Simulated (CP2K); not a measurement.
# BH3 (SMILES B) at PM3

What is the energy change on altering one bond length of BH3 at PM3? 

Program for the calculation: CP2K 2026.2.

2 further runs of the same task are left out: 2 set aside as unsound or not needed.

### 1 Starting point

BH3 has 4 atoms, charge 0, and is taken as a singlet. As SMILES, `B`. Geometry: relaxed at PBE0-D4/def2-TZVP.

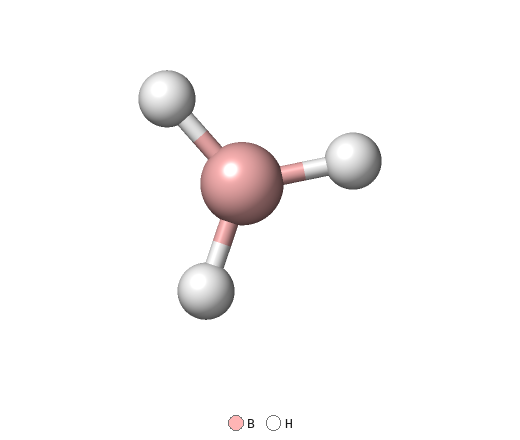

Viewed from a chosen angle; boron pink, hydrogen white.

### 2 The energy at PM3

The input, molecule.xyz:

```xyz
4

B      0.013900    -0.015100    -0.005100
H      0.982200     0.381700     0.568800
H     -0.276200    -1.171800     0.043000
H     -0.664400     0.744900    -0.626900
```

The input, run.inp:

```
&GLOBAL
    PROJECT_NAME run
    RUN_TYPE ENERGY
    PRINT_LEVEL MEDIUM
&END GLOBAL

&FORCE_EVAL
    METHOD QUICKSTEP
    &DFT
        CHARGE 0
        MULTIPLICITY 1
        &QS
            METHOD PM3
            EPS_DEFAULT 1.0E-10
            &SE
                &COULOMB
                    CUTOFF [angstrom] 50
                    RC_RANGE [angstrom] 0
                &END COULOMB
                &EXCHANGE
                    CUTOFF [angstrom] 50
                    RC_RANGE [angstrom] 0
                &END EXCHANGE
            &END SE
        &END QS
        &POISSON
            PERIODIC NONE
            POISSON_SOLVER ANALYTIC
        &END POISSON
        &SCF
            SCF_GUESS ATOMIC
            EPS_SCF 1.0E-07
            MAX_SCF 150
            ADDED_MOS 4
            &DIAGONALIZATION
                ALGORITHM STANDARD
            &END DIAGONALIZATION
            &MIXING
                METHOD DIRECT_P_MIXING
                ALPHA 0.4
            &END MIXING
        &END SCF
        &PRINT
            &MOMENTS
                PERIODIC F
                REFERENCE COM
                MAX_MOMENT 1
            &END MOMENTS
            &MO ON
                ENERGIES T
                OCCUPATION_NUMBERS T
                NDIGITS 6
                &EACH
                    QS_SCF 0
                &END EACH
                ADD_LAST NUMERIC
            &END MO
            &HIRSHFELD OFF
            &END HIRSHFELD
        &END PRINT
    &END DFT
    &SUBSYS
        &CELL
            ABC [angstrom] 11.6 11.9 11.2
            PERIODIC NONE
        &END CELL
        &TOPOLOGY
            COORD_FILE_NAME molecule.xyz
            COORD_FILE_FORMAT XYZ
            &CENTER_COORDINATES
            &END CENTER_COORDINATES
        &END TOPOLOGY
    &END SUBSYS
&END FORCE_EVAL
```

Run with:

```bash
$ OMP_NUM_THREADS=1 cp2k.psmp -i run.inp -o run.out
```

Log:

```text
CP2K| version string:                                       CP2K version 2026.2
[...]
 GLOBAL| Method name                                                        CP2K
[...]
 GLOBAL| Run type                                                         ENERGY
[...]
                             - Atoms:                                          4
[...]
                             - Spherical basis functions:                      7
[...]
 Number of electrons:                                                          6
[...]
     1 P_Mix/Diag. 0.40E+00    0.0     0.74082424        -2.3212517085 -2.32E+00
[...]
    14 DIIS/Diag.  0.10E-07    0.0     0.00000001        -3.7794734863 -3.50E-08
  *** SCF run converged in    14 steps ***
  Core-core repulsion energy [eV]:                             99.10092284768541
  Core Hamiltonian energy [eV]:                              -131.75857472938924
  Two-electron integral energy [eV]:                         -140.37410386017379
  Electronic energy [eV]:                                    -201.94562665947612
  Total energy [eV]:                                         -102.84470381179072
  Atomic reference energy [eV]:                               103.99237361927476
  Heat of formation [kcal/mol]:                                26.46589658760010
[...]
 SE_DIPOLE| Moment [Debye]         -0.00012718       0.00004607       0.00023166
 SE_DIPOLE| Derivative [a.u.]       0.00000000       0.00000000       0.00000000
 ENERGY| Total FORCE_EVAL ( QS ) energy [hartree]             -3.779473486314860
[...]
```

Wall time 0.2 s (1 thread of Arm Neoverse V1, shared host).

### 3 The distorted shape

The input, molecule.xyz:

```xyz
4

B      0.158940     0.563211    -0.029148
H      1.127240     0.960011     0.544752
H     -0.276200    -1.171800     0.043000
H     -0.519360     1.323211    -0.650948
```

The input, qs.inp:

```
&GLOBAL
    PROJECT_NAME qs
    RUN_TYPE ENERGY
    PRINT_LEVEL MEDIUM
&END

&FORCE_EVAL
    METHOD QUICKSTEP
    &DFT
        ! Quickstep
        &QS
            METHOD PM3
            EPS_DEFAULT 1.0E-10
            &SE
                &COULOMB
                    CUTOFF [angstrom] 50
                    RC_RANGE [angstrom] 0
                &END
                &EXCHANGE
                    CUTOFF [angstrom] 50
                    RC_RANGE [angstrom] 0
                &END
            &END
        &END
        &POISSON
            PERIODIC NONE
            POISSON_SOLVER ANALYTIC
        &END
        ! self-consistent field
        &SCF
            SCF_GUESS ATOMIC
            EPS_SCF 1.0E-07
            MAX_SCF 150
            ADDED_MOS 4
            &DIAGONALIZATION
                ALGORITHM STANDARD
            &END
            &MIXING
                METHOD DIRECT_P_MIXING
                ALPHA 0.4
            &END
        &END
        ! extra output
        &PRINT
            &MOMENTS
                PERIODIC F
                REFERENCE COM
                MAX_MOMENT 1
            &END
            &MO ON
                ENERGIES T
                OCCUPATION_NUMBERS T
                NDIGITS 6
                &EACH
                    QS_SCF 0
                &END
                ADD_LAST NUMERIC
            &END
            &HIRSHFELD OFF
            &END
        &END
    &END
    ! atoms, cell and kinds
    &SUBSYS
        ! vacuum box
        &CELL
            ABC 11.6 12.5 11.2
            PERIODIC NONE
        &END
        &TOPOLOGY
            COORD_FILE_NAME molecule.xyz
            COORD_FILE_FORMAT XYZ
            &CENTER_COORDINATES
            &END
        &END
    &END
&END
```

Run with:

```bash
$ OMP_NUM_THREADS=1 cp2k.psmp -i qs.inp -o qs.out
```

Log:

```text
CP2K| version string:                                       CP2K version 2026.2
[...]
 GLOBAL| Method name                                                        CP2K
[...]
 GLOBAL| Run type                                                         ENERGY
[...]
                             - Atoms:                                          4
[...]
                             - Spherical basis functions:                      7
[...]
 Number of electrons:                                                          6
[...]
     1 P_Mix/Diag. 0.40E+00    0.0     0.65108265        -2.3952717082 -2.40E+00
[...]
    19 DIIS/Diag.  0.33E-07    0.0     0.00000008        -3.7075210958 -4.66E-14
  *** SCF run converged in    19 steps ***
  Core-core repulsion energy [eV]:                             89.91859122314824
  Core Hamiltonian energy [eV]:                              -128.01306967424938
  Two-electron integral energy [eV]:                         -125.58460248392257
  Electronic energy [eV]:                                    -190.80537091621068
  Total energy [eV]:                                         -100.88677969306242
  Atomic reference energy [eV]:                               103.99237361927476
  Heat of formation [kcal/mol]:                                71.61670295605262
[...]
 SE_DIPOLE| Moment [Debye]         -0.19091957      -0.76066033       0.03186802
 SE_DIPOLE| Derivative [a.u.]       0.00000000       0.00000000       0.00000000
 ENERGY| Total FORCE_EVAL ( QS ) energy [hartree]             -3.707521095762089
[...]
```

It took 0.2 s on 1 thread of Arm Neoverse V1, shared host.

### 4 Summary of results

At PM3:

| quantity | value |
| --- | --- |
| first shape: total energy | -3.77947 Eh |
| first shape: dipole moment | 0.00 D |
| first shape: HOMO energy | -11.62 eV |
| first shape: LUMO energy | 1.12 eV |
| first shape: HOMO–LUMO gap | 12.74 eV |
| first shape: heat of formation | 26.5 kcal/mol |
| distorted shape: total energy | -3.70752 Eh |
| distorted shape: dipole moment | 0.78 D |
| distorted shape: HOMO energy | -9.96 eV |
| distorted shape: LUMO energy | 0.95 eV |
| distorted shape: HOMO–LUMO gap | 10.91 eV |
| distorted shape: heat of formation | 71.6 kcal/mol |
| energy change with the B1–H3 bond stretched from 1.193 to 1.790 Å | 1.958 eV |

**Reading.** With the B1–H3 bond stretched from 1.193 to 1.790 Å the energy rises by 1.96 eV (189 kJ/mol). The first shape isn't relaxed at this level, so the change isn't measured from a minimum.
